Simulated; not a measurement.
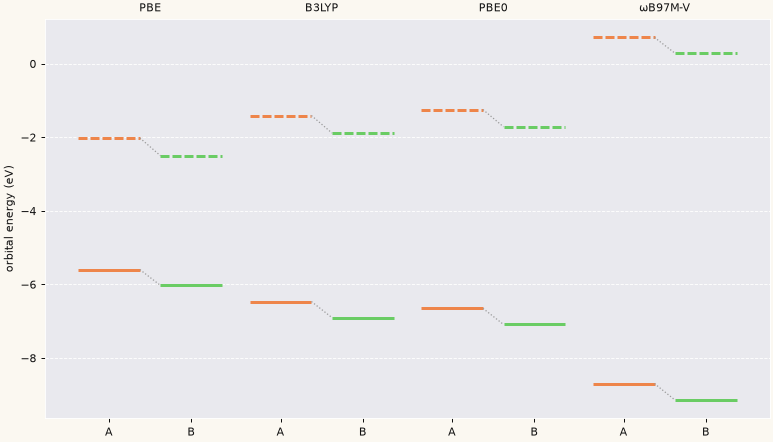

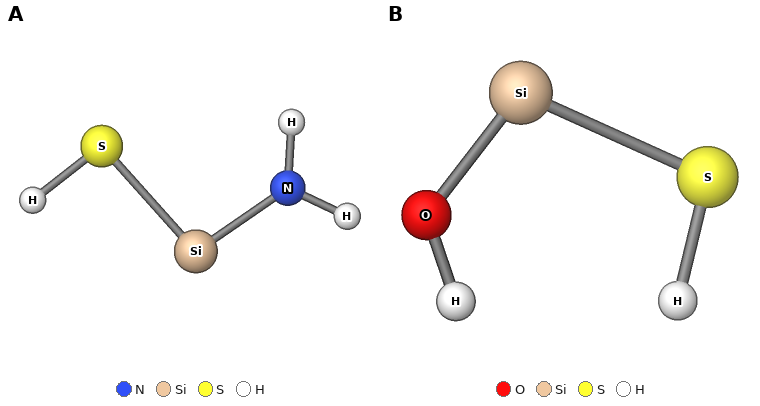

One change: A, SiNH₃S (SMILES N[Si]S), becomes B, SiH₂SO (SMILES O[Si]S). NH₂ on Si is replaced by OH. HOMO (solid) and LUMO (dashed) computed in def2-TZVPP at PBE0-D4/def2-TZVP geometries, both minima by their frequencies, gas phase. Empty levels above zero depend strongly on the basis.

What does the change do to HOMO and LUMO?

PBE: the HOMO falls by 0.43 eV, the LUMO falls by 0.48 eV, and the separation goes from 3.58 to 3.53 eV. B3LYP: the HOMO falls by 0.44 eV, the LUMO falls by 0.48 eV, and the separation goes from 5.06 to 5.02 eV. PBE0: the HOMO falls by 0.44 eV, the LUMO falls by 0.47 eV, and the separation goes from 5.40 to 5.37 eV. ωB97M-V: the HOMO falls by 0.45 eV, the LUMO falls by 0.43 eV, and the separation goes from 9.41 to 9.43 eV.

Do the functionals agree on the effect?

They agree on the direction for both levels; the HOMO shift lies between −0.45 and −0.43 eV and the LUMO shift between −0.48 and −0.43 eV, while the separations themselves differ by up to 5.9 eV between functionals.
